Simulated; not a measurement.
# 1T-PbI2 bilayer (AB) in a perpendicular field, part 4 of 4

Aim: how the 1T-PbI2 bilayer (AB) screens a field along its normal, and what the field does to its bands. A positive field points along +c.

Plane-wave DFT, PBE-D3(BJ), built-in PAW (the session's first sound run).

So far, gap along the path (eV): step 3 (single point, field 0, PBE D3(BJ)) 2.46; step 6 (field 0.5 V/Å, PBE D3(BJ)) 1.88; step 7 (field -0.3 V/Å, PBE D3(BJ)) 2.16; step 9 (PBE spin-orbit, other threshold) 1.66; step 10 (PBE spin-orbit, field 0.1 V/Å) 1.61.

**12. A changed input (continued)**

Electronic bands along the path, in eV, zero at the Fermi level of the run, which the smearing sets inside the gap:

| point | band 45 | band 46 | band 47 | band 48 | band 49 | band 50 | band 51 | band 52 |
| --- | --- | --- | --- | --- | --- | --- | --- | --- |
| Γ | -1.90 | -1.80 | -1.80 | -1.29 | 1.17 | 1.35 | 2.08 | 2.08 |
| M | -2.15 | -2.00 | -1.92 | -1.75 | 1.77 | 2.02 | 2.59 | 2.82 |
| K | -2.31 | -2.17 | -1.53 | -1.41 | 2.29 | 2.43 | 2.56 | 2.74 |
| Γ | -1.90 | -1.80 | -1.80 | -1.29 | 1.17 | 1.35 | 2.08 | 2.08 |

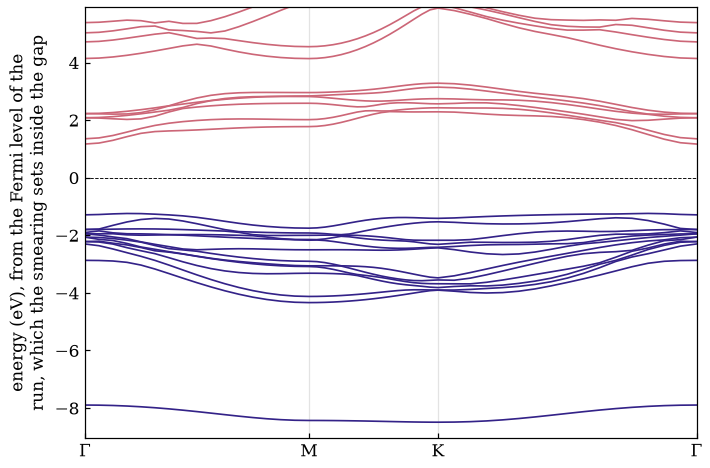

Electronic bands along the path; lines of filled and empty bands in two colours.

| quantity | this run | earlier run | difference |
| --- | --- | --- | --- |
| dipole along the normal (e·Å) | 0.1128 | 0.1128 | 4.9e-7 |
| gap along the path (eV) | 2.409 | 2.409 | 1.5e-5 |
| smallest direct gap along the path (eV) | 2.458 | 2.458 | 1.6e-5 |
| gap on the k-mesh (eV) | 2.414 | 2.414 | 1.4e-5 |

Nothing in the table moves by 0.01 in its unit (for the dipole 0.5 % and 5e-5 e·Å). The run took 15 SCF cycles against 14.

The path shows an indirect gap of 2.41 eV (valence top between K and Γ, conduction bottom at Γ). The least direct gap is 2.46 eV.

**13. Varying the input: crystal.symmetry = {"detect": false}**

Another changed input: it repeats the earlier run at 0.1 V/Å with crystal.symmetry to detect: false.

Input file input.yaml:

```yaml
crystal:
  lattice:
    - [4.551990656, 0.0, 0.0]
    - [-2.275995328, 3.9421395459, 0.0]
    - [0.0, 0.0, 28.881462841]
  atoms:
    - { symbol: I, position: [0.6666666667, 0.3333333333, 0.3116185648] }
    - { symbol: Pb, position: [0.0, 0.0, 0.3774799607] }
    - { symbol: I, position: [0.3333333333, 0.6666666667, 0.4431674985] }
    - { symbol: I, position: [0.0, 0.0, 0.5568325015] }
    - { symbol: Pb, position: [0.3333333333, 0.6666666667, 0.6225200393] }
    - { symbol: I, position: [0.6666666667, 0.3333333333, 0.6883814352] }
  symmetry: { detect: false }
kpoints:
  mp_grid: { grid: [12, 12, 1] }
  band_path:
    path: [[0, 0, 0], [0.5, 0, 0], [0.33333333, 0.33333333, 0], [0, 0, 0]]
    npoints: 16
hamiltonian:
  xc: pbe
  dispersion: d3bj
scf:
  occupations: { method: fermi_dirac, width: 0.02585 }
  convergence: { dr2_threshold: 1.0e-10 }
efield:
  axis: 3
  dipole_correction: true
  ramp_position: 0.97
  ramp_width: 0.06
  amplitude: 0.1
output:
  write_potential: true
  write_density: true
  volumetric_format: npy
```

Started as:

```bash
$ dft run input.yaml --threads 4 --pin off --max-ram 6144MiB --backend cpu --events-out ev --progress --plain --runs-dir out
```

Numbers of over 12 decimals in the logs are rounded to 6 here.

The program printed:

```text
[...]
Crystal: 6 atoms, lattice volume = 518.266 Å³
Basis set: ecut = 420 eV, 10171 PW (Γ)
Bands: 58, of which v1, the nominal top of the filled ones, is band 48 counted from 1 (47 counted from 0)
Symmetry: 1 space group operations
k-points: 74 of 144 (time reversal used)
[...]
SCF iter  14: F=-53869.966889 eV  HF=-53869.966889 eV  |F-HF|=5.09e-11  |Δ(HF+E_count)|=  2.18e-11  Δρ=2.50e-8  dr2=4.22e-12  ethr=1.00e-12  p=0.113 e·Å  D=3.94e-2 V/Å  ΔV_dip=-1.14 eV  dr2_dipole=8.17e-13  V_vac-E_F(+/−)=5.72/4.20 eV  ⟨swp⟩=2.0  Hψ=9181  notcnv=0
SCF 1 converged in 14 iterations: F = -53869.966889 eV  dr2 = 4.22e-12
[...]
SCF converged after 14 iterations
Free energy (F): -53869.966889 eV
[...]
Internal energy: -53869.966889 eV  (E = F + TS)
E sigma→0 (E₀):  -53869.966889 eV
Fermi energy:    0.458773 eV
Dipole field:    D = 0.039385 V/Å  (p = 0.112803 e·Å, saw-weighted, corrected)
Work function:   not extracted (applied field tilts the vacuum); planar V_es + V_field profile in the machine report
[...]
--- Band table (eV; the first three rows and the last of 74) ---
  k-point 0: bands = [... 44 lower, -1.4447, -1.3407, -1.3407, -0.8304, 1.6276, 1.8102, 2.5407, 2.5407, ... 6 higher]
  k-point 1: bands = [... 44 lower, -1.4870, -1.3226, -1.1142, -0.7867, 1.8405, 2.0016, 2.4876, 2.6062, ... 6 higher]
  k-point 2: bands = [... 44 lower, -1.5057, -1.3232, -0.9553, -0.8155, 2.0706, 2.3027, 2.6403, 2.7607, ... 6 higher]
  k-point 73: bands = [... 44 lower, -1.6869, -1.5418, -1.4613, -1.2933, 2.2328, 2.4746, 3.0441, 3.2774, ... 6 higher]
```

It took 97 s on 4 threads of Arm Neoverse V2, shared host; peak memory 2.5 GiB.

Electronic bands along the path, in eV, zero at the Fermi level of the run, which the smearing sets inside the gap:

| point | band 45 | band 46 | band 47 | band 48 | band 49 | band 50 | band 51 | band 52 |
| --- | --- | --- | --- | --- | --- | --- | --- | --- |
| Γ | -1.90 | -1.80 | -1.80 | -1.29 | 1.17 | 1.35 | 2.08 | 2.08 |
| M | -2.15 | -2.00 | -1.92 | -1.75 | 1.77 | 2.02 | 2.59 | 2.82 |
| K | -2.31 | -2.17 | -1.53 | -1.41 | 2.29 | 2.43 | 2.56 | 2.74 |
| Γ | -1.90 | -1.80 | -1.80 | -1.29 | 1.17 | 1.35 | 2.08 | 2.08 |

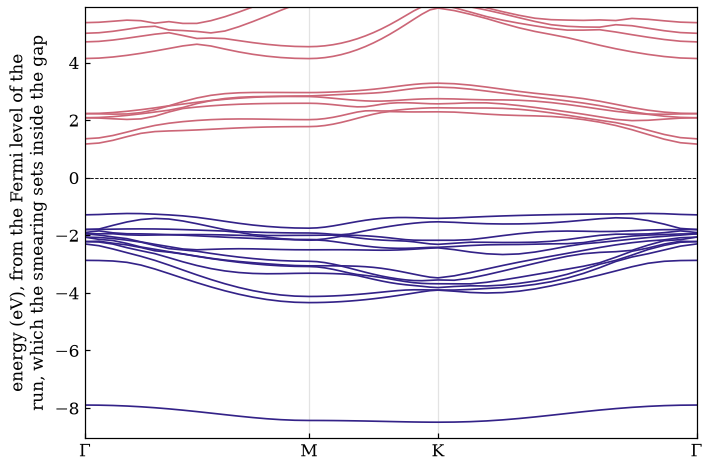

Electronic bands along the path; lines of filled and empty bands in two colours.

| quantity | this run | earlier run | difference |
| --- | --- | --- | --- |
| dipole along the normal (e·Å) | 0.1128 | 0.1128 | -4.1e-7 |
| gap along the path (eV) | 2.409 | 2.409 | 1.0e-6 |
| smallest direct gap along the path (eV) | 2.458 | 2.458 | 0 |
| gap on the k-mesh (eV) | 2.414 | 2.414 | -1.4e-7 |

Nothing in the table moves by 0.01 in its unit (for the dipole 0.5 % and 5e-5 e·Å).

**14. What came out**

| Quantity | Value |
| --- | --- |
| gap without field | 2.46 eV |
| ionisation energy, upper face | 6.25 eV |
| electron affinity, upper face | 3.79 eV |
| equivalent conductor thickness, atoms held | 11.4 Å |
| largest split over 2k that stays linear in k at 0.1 V/Å | 1.18 eV Å |

In words: The induced dipole equals that of a perfect conductor 11.37 Å thick, while the outer atoms lie 10.88 Å apart; an out-of-plane ε follows only once a thickness t is chosen, by 1 − 1/ε = 11.37 Å / t. The gap goes from 2.46 eV to 1.88 eV at 0.5 V/Å. With the field reversed the gap is 2.16 eV at -0.3 V/Å. Semilocal functionals give gaps that are too small, and excitons are not included. Atoms moved by up to 2.0 Å in the relaxation, so the end structure is to be read from its coordinates and not from the name. The field series itself is without spin-orbit coupling.

[Logs are printed without paths, hosts, clocks, repeated set-up lines and the standing remarks that a program may print on its own settings, such as how far it seeks lower states.]

[Hosts, paths, dates, database ids (printed as entryN), source tags and the programs' standing remarks are cut or masked in the printed files.]

[Maps of the electrostatic potential energy from the program leave out the sawtooth potential of an applied field or a dipole correction, so their vacuum need not be flat; planar profiles and work functions include it.]
